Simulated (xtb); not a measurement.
# Geometry relaxation, with input and output: NF₃ (part 1 of 3)

The run: geometry relaxation of NF₃. Method and program: GFN2-xTB (xtb 6.7.1 later snapshot).

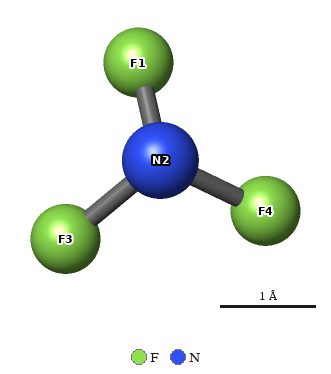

*The structure as given in the input (ball-and-stick view, seen on its broad side; atoms are numbered from 1 in the order of the input).*

**Input (input.xyz)**
```
4

F      0.53400000    -0.01120000     1.01391000
N      0.31941000    -0.11420000    -0.17738000
F     -0.66278000    -1.04721000    -0.23952000
F     -0.34497000     1.05030000    -0.51206000
```

Machine: 1 thread of Arm Neoverse V2, 24 GiB of memory available, shared host.

Run as:
```bash
xtb input.xyz --ohess normal --gfn 2 -P 1 > run.log
```

**Log**
```
* xtb version 6.7.1
   ID    Z sym.   atoms
    1    9 F      1, 3, 4
    2    7 N      2

           -------------------------------------------------
          |                Calculation Setup                |
           -------------------------------------------------

          program call               : xtb input.xyz --ohess normal --gfn 2 -P 1
          coordinate file            : input.xyz
          omp threads                :                     1

           -------------------------------------------------
          |                 G F N 2 - x T B                 |
           -------------------------------------------------

      * Hamiltonian:
        H0-scaling (s, p, d)           1.850000    2.230000    2.230000
        zeta-weighting                 0.500000
      * Dispersion:
        s8                             2.700000
        a1                             0.520000
        a2                             5.000000
        s9                             5.000000
      * Repulsion:
        kExp                           1.500000    1.000000
        rExp                           1.000000
      * Coulomb:
        alpha                          2.000000
        third order                    shell-resolved
        anisotropic                    true
        a3                             3.000000
        a5                             4.000000
        cn-shift                       1.200000
        cn-exp                         4.000000
        max-rad                        5.000000

          ...................................................
          :                      SETUP                      :
          :.................................................:
          :  # basis functions                  16          :
          :  # atomic orbitals                  16          :
          :  # shells                            8          :
          :  # electrons                        26          :
          :  max. iterations                   250          :
          :  Hamiltonian                  GFN2-xTB          :
          :  restarted?                      false          :
          :  GBSA solvation                  false          :
          :  PC potential                    false          :
          :  electronic temp.          300.0000000     K    :
          :  accuracy                    1.0000000          :
          :  -> integral cutoff          0.2500000E+02      :
          :  -> integral neglect         0.1000000E-07      :
          :  -> SCF convergence          0.1000000E-05 Eh   :
          :  -> wf. convergence          0.1000000E-03 e    :
          :  Broyden damping             0.4000000          :
          :  net charge                          0          :
          :  unpaired electrons                  0          :
          ...................................................

 iter      E             dE          RMSdq      gap      omega  full diag
   1    -16.8969089 -0.168969E+02  0.738E+00    8.98       0.0  T
   2    -16.9577547 -0.608458E-01  0.316E+00    8.73       1.0  T
   3    -16.9607620 -0.300731E-02  0.162E+00    8.59       1.0  T
   4    -16.9610596 -0.297541E-03  0.182E-01    8.47       1.0  T
   5    -16.9610616 -0.200551E-05  0.567E-02    8.50       1.0  T
   6    -16.9610627 -0.114510E-05  0.792E-03    8.49       6.3  T
   7    -16.9610628 -0.436808E-07  0.104E-03    8.49      48.3  T
   8    -16.9610628 -0.376506E-09  0.413E-04    8.49     121.1  T
   9    -16.9610628 -0.146976E-09  0.550E-05    8.49     909.7  T

   *** convergence criteria satisfied after 9 iterations ***

         #    Occupation            Energy/Eh            Energy/eV
      -------------------------------------------------------------
         1        2.0000           -0.9491327             -25.8272
       ...           ...                  ...                  ...
         7        2.0000           -0.6545786             -17.8120
         8        2.0000           -0.5925792             -16.1249
         9        2.0000           -0.5828705             -15.8607
        10        2.0000           -0.5643528             -15.3568
        11        2.0000           -0.5606079             -15.2549
        12        2.0000           -0.5552229             -15.1084
        13        2.0000           -0.4819383             -13.1142 (HOMO)
        14                         -0.1697760              -4.6198 (LUMO)
        15                         -0.1400374              -3.8106
        16                          0.0909592               2.4751
      -------------------------------------------------------------
                  HL-Gap            0.3121623 Eh            8.4944 eV
             Fermi-level           -0.3258571 Eh           -8.8670 eV

 SCC (total)                   0 d,  0 h,  0 min,  0.001 sec
 SCC setup                      ...        0 min,  0.000 sec (  4.570%)
 Dispersion                     ...        0 min,  0.000 sec (  1.147%)
 classical contributions        ...        0 min,  0.000 sec (  0.273%)
 integral evaluation            ...        0 min,  0.000 sec ( 11.979%)
 iterations                     ...        0 min,  0.001 sec ( 57.286%)
 molecular gradient             ...        0 min,  0.000 sec ( 18.647%)
 printout                       ...        0 min,  0.000 sec (  5.648%)

         :::::::::::::::::::::::::::::::::::::::::::::::::::::
         ::                     SUMMARY                     ::
         :::::::::::::::::::::::::::::::::::::::::::::::::::::
         :: total energy             -16.940290717282 Eh    ::
         :: gradient norm              0.151224849110 Eh/a0 ::
         :: HOMO-LUMO gap              8.494368367562 eV    ::
         ::.................................................::
         :: SCC energy               -16.961062755551 Eh    ::
         :: -> isotropic ES            0.016267145510 Eh    ::
         :: -> anisotropic ES          0.016546667875 Eh    ::
         :: -> anisotropic XC         -0.016608460560 Eh    ::
         :: -> dispersion             -0.000937059024 Eh    ::
         :: repulsion energy           0.020772038269 Eh    ::
         :: add. restraining           0.000000000000 Eh    ::
         :: total charge              -0.000000000000 e     ::
         :::::::::::::::::::::::::::::::::::::::::::::::::::::

      -----------------------------------------------------------
     |                   =====================                   |
     |                        A N C O P T                        |
     |                   =====================                   |
     |               Approximate Normal Coordinate               |
     |                Rational Function Optimizer                |
      -----------------------------------------------------------

          ...................................................
          :                      SETUP                      :
          :.................................................:
          :   optimization level            normal          :
          :   max. optcycles                   200          :
          :   ANC micro-cycles                  20          :
          :   degrees of freedom                 6          :
          :.................................................:
          :   RF solver                   davidson          :
          :   write xtbopt.log                true          :
          :   linear?                        false          :
          :   energy convergence         0.5000000E-05 Eh   :
          :   grad. convergence          0.1000000E-02 Eh/α :
          :   maximum RF displ.          1.0000000          :
          :   Hlow (freq-cutoff)         0.1000000E-01      :
          :   Hmax (freq-cutoff)         5.0000000          :
          :   S6 in model hess.         20.0000000          :
          ...................................................

generating ANC from exact Hessian ...
Using Lindh-Hessian (1995)
 Shifting diagonal of input Hessian by    0.0000000000000000
 Lowest  eigenvalues of input Hessian
    0.000000    0.000000    0.000000    0.000000    0.000000    0.000000
    0.212827    0.332725    0.375317    1.174693    1.515649    2.024400
 Highest eigenvalues
    0.212827    0.332725    0.375317    1.174693    1.515649    2.024400

........................................................................
.............................. CYCLE    1 ..............................
........................................................................

 iter      E             dE          RMSdq      gap      omega  full diag
   1    -16.9610628 -0.169611E+02  0.177E-05    8.49       0.0  T
   2    -16.9610628 -0.216716E-12  0.810E-06    8.49    6169.9  T
   3    -16.9610628 -0.390799E-13  0.302E-06    8.49   16545.0  T
     SCC iter.                  ...        0 min,  0.000 sec
     gradient                   ...        0 min,  0.000 sec
 * total energy  :   -16.9402907 Eh     change       -0.1712408E-11 Eh
   gradient norm :     0.1512252 Eh/α   predicted     0.0000000E+00 (-100.00%)
   displ. norm   :     0.0958093 α      lambda       -0.1288609E-01
   maximum displ.:     0.0690086 α      in ANC's #6, #3, #4, ...

........................................................................
.............................. CYCLE    2 ..............................
........................................................................

 iter      E             dE          RMSdq      gap      omega  full diag
   1    -16.9630576 -0.169631E+02  0.451E-01    8.38       0.0  T
   2    -16.9632789 -0.221363E-03  0.273E-01    8.37       1.0  T
   3    -16.9632945 -0.156001E-04  0.135E-01    8.37       1.0  T
   4    -16.9632959 -0.135547E-05  0.144E-02    8.37       3.5  T
   5    -16.9632959 -0.452894E-07  0.566E-03    8.37       8.8  T
   6    -16.9632959 -0.268834E-08  0.462E-04    8.37     108.3  T
   7    -16.9632959 -0.880185E-10  0.183E-04    8.37     272.7  T
     SCC iter.                  ...        0 min,  0.000 sec
     gradient                   ...        0 min,  0.000 sec
 * total energy  :   -16.9492018 Eh     change       -0.8911111E-02 Eh
   gradient norm :     0.0664550 Eh/α   predicted    -0.6502195E-02 ( -27.03%)
   displ. norm   :     0.0698017 α      lambda       -0.4172135E-02
   maximum displ.:     0.0558560 α      in ANC's #6, #3, #4, ...

........................................................................
.............................. CYCLE    3 ..............................
........................................................................

 iter      E             dE          RMSdq      gap      omega  full diag
   1    -16.9629607 -0.169630E+02  0.308E-01    8.49       0.0  T
   2    -16.9630956 -0.134848E-03  0.178E-01    8.47       1.0  T
   3    -16.9631054 -0.981957E-05  0.959E-02    8.46       1.0  T
   4    -16.9631063 -0.950967E-06  0.116E-02    8.46       4.3  T
   5    -16.9631064 -0.255127E-07  0.475E-03    8.46      10.5  T
   6    -16.9631064 -0.251062E-08  0.406E-04    8.46     123.2  T
   7    -16.9631064 -0.334452E-10  0.156E-04    8.46     321.2  T
     SCC iter.                  ...        0 min,  0.000 sec
     gradient                   ...        0 min,  0.000 sec
 * total energy  :   -16.9519199 Eh     change       -0.2718051E-02 Eh
   gradient norm :     0.0261643 Eh/α   predicted    -0.2096229E-02 ( -22.88%)
   displ. norm   :     0.0375522 α      lambda       -0.9008046E-03
   maximum displ.:     0.0336180 α      in ANC's #6, #3, #1, ...

........................................................................
.............................. CYCLE    4 ..............................
........................................................................

 iter      E             dE          RMSdq      gap      omega  full diag
   1    -16.9628315 -0.169628E+02  0.167E-01    8.69       0.0  T
   2    -16.9628805 -0.489649E-04  0.900E-02    8.67       1.0  T
   3    -16.9628843 -0.382918E-05  0.512E-02    8.67       1.0  T
   4    -16.9628847 -0.392325E-06  0.669E-03    8.67       7.5  T
   5    -16.9628847 -0.816191E-08  0.248E-03    8.67      20.2  T
   6    -16.9628847 -0.100386E-08  0.283E-04    8.67     176.5  T
   7    -16.9628847 -0.153264E-10  0.864E-05    8.67     579.0  T
     SCC iter.                  ...        0 min,  0.000 sec
     gradient                   ...        0 min,  0.000 sec
 * total energy  :   -16.9525129 Eh     change       -0.5930223E-03 Eh
   gradient norm :     0.0118836 Eh/α   predicted    -0.4510373E-03 ( -23.94%)
   displ. norm   :     0.0215476 α      lambda       -0.2337891E-03
   maximum displ.:     0.0189543 α      in ANC's #6, #4, #1, ...

........................................................................
.............................. CYCLE    5 ..............................
........................................................................

 iter      E             dE          RMSdq      gap      omega  full diag
   1    -16.9629500 -0.169630E+02  0.990E-02    8.85       0.0  T
   2    -16.9629683 -0.183010E-04  0.522E-02    8.85       1.0  T
   3    -16.9629698 -0.147896E-05  0.300E-02    8.85       1.7  T
   4    -16.9629700 -0.153727E-06  0.401E-03    8.85      12.5  T
   5    -16.9629700 -0.330859E-08  0.386E-04    8.85     129.7  T
   6    -16.9629700 -0.369056E-10  0.187E-04    8.85     267.9  T
     SCC iter.                  ...        0 min,  0.000 sec
     gradient                   ...        0 min,  0.000 sec
 * total energy  :   -16.9526617 Eh     change       -0.1487631E-03 Eh
   gradient norm :     0.0053769 Eh/α   predicted    -0.1169494E-03 ( -21.39%)
   displ. norm   :     0.0098123 α      lambda       -0.4648946E-04
   maximum displ.:     0.0068025 α      in ANC's #4, #6, #3, ...

........................................................................
.............................. CYCLE    6 ..............................
........................................................................

 iter      E             dE          RMSdq      gap      omega  full diag
   1    -16.9631525 -0.169632E+02  0.446E-02    8.93       0.0  T
   2    -16.9631556 -0.311251E-05  0.247E-02    8.93       2.0  T
   3    -16.9631559 -0.249375E-06  0.135E-02    8.93       3.7  T
   4    -16.9631559 -0.244945E-07  0.175E-03    8.93      28.6  T
   5    -16.9631559 -0.508074E-09  0.513E-04    8.93      97.5  T
   6    -16.9631559 -0.503348E-10  0.677E-05    8.93     738.2  T
     SCC iter.                  ...        0 min,  0.000 sec
     gradient                   ...        0 min,  0.000 sec
 * total energy  :   -16.9526902 Eh     change       -0.2849275E-04 Eh
   gradient norm :     0.0021461 Eh/α   predicted    -0.2324752E-04 ( -18.41%)
   displ. norm   :     0.0040034 α      lambda       -0.7467959E-05
   maximum displ.:     0.0029064 α      in ANC's #4, #3, #2, ...

........................................................................
.............................. CYCLE    7 ..............................
........................................................................

 iter      E             dE          RMSdq      gap      omega  full diag
   1    -16.9632735 -0.169633E+02  0.152E-02    8.97       0.0  T
   2    -16.9632737 -0.167418E-06  0.943E-03    8.97       5.3  T
   3    -16.9632737 -0.119402E-07  0.395E-03    8.97      12.6  T
   4    -16.9632737 -0.165910E-08  0.504E-04    8.97      99.3  T
   5    -16.9632737 -0.245670E-10  0.133E-04    8.97     374.7  T
     SCC iter.                  ...        0 min,  0.000 sec
     gradient                   ...        0 min,  0.000 sec
 * total energy  :   -16.9526948 Eh     change       -0.4599843E-05 Eh
   gradient norm :     0.0006722 Eh/α   predicted    -0.3734099E-05 ( -18.82%)
   displ. norm   :     0.0026860 α      lambda       -0.1049952E-05
   maximum displ.:     0.0018369 α      in ANC's #3, #6, #4, ...

   *** GEOMETRY OPTIMIZATION CONVERGED AFTER 7 ITERATIONS ***

------------------------------------------------------------------------
 total energy gain   :        -0.0124040 Eh       -7.7837 kcal/mol
 total RMSD          :         0.1079335 a0        0.0571 Å
 total power (kW/mol):        -4.6524005 (step)-5821.9859 (real)
------------------------------------------------------------------------
```

The xtb run behind this (4 atoms in its input) took 0.04 s on one thread of Arm Neoverse V2. The machine was shared with other jobs.
